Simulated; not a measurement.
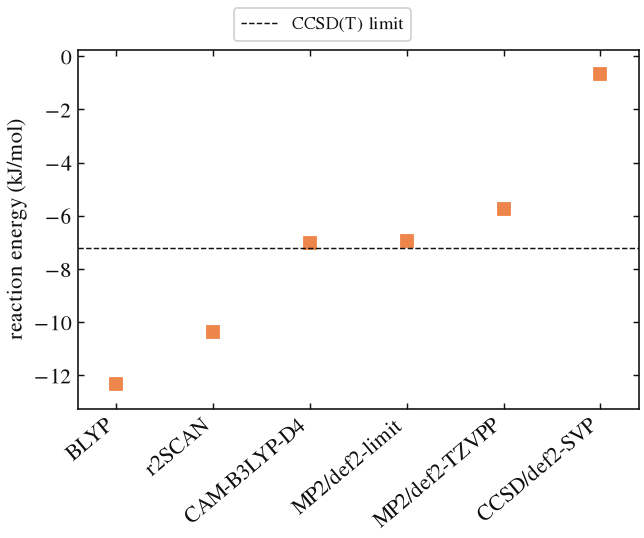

Electronic reaction energy of CH₄B₂O (OB1BC1) + HF (F) → CH₃B₂F (FB1BC1) + H₂O (O) (SMILES in brackets) at several levels (functionals in def2-TZVPP unless a basis is named), isolated molecules at PBE0-D4 triple-zeta geometries, minima by their frequencies, no zero-point or thermal terms. The line is frozen-core CCSD(T) at the basis limit (MP2 extrapolated from triple and quadruple zeta, plus CCSD(T) less MP2 in a smaller set). No dispersion term is added to BLYP and r2SCAN. The distance of MP2/def2-TZVPP and CCSD/def2-SVP to the limit includes basis error.

**What do zero-point energy and temperature add?**

Zero-point change −1.8 kJ/mol; at 298.15 K and 1 bar the CCSD(T) limit plus thermal terms gives an enthalpy of reaction of −7.4 and a free energy of −14.6 kJ/mol (harmonic PBE0-D4 modes, ideal gas).

**Give the values.**

| level | kJ/mol | less CCSD(T) limit |
| --- | --- | --- |
| BLYP | −12.3 | −5.1 |
| r2SCAN | −10.4 | −3.2 |
| CAM-B3LYP-D4 | −7.0 | 0.2 |
| MP2/def2-limit | −6.9 | 0.3 |
| MP2/def2-TZVPP | −5.8 | 1.5 |
| CCSD/def2-SVP | −0.7 | 6.5 |
| CCSD(T) limit | −7.2 | 0.0 |
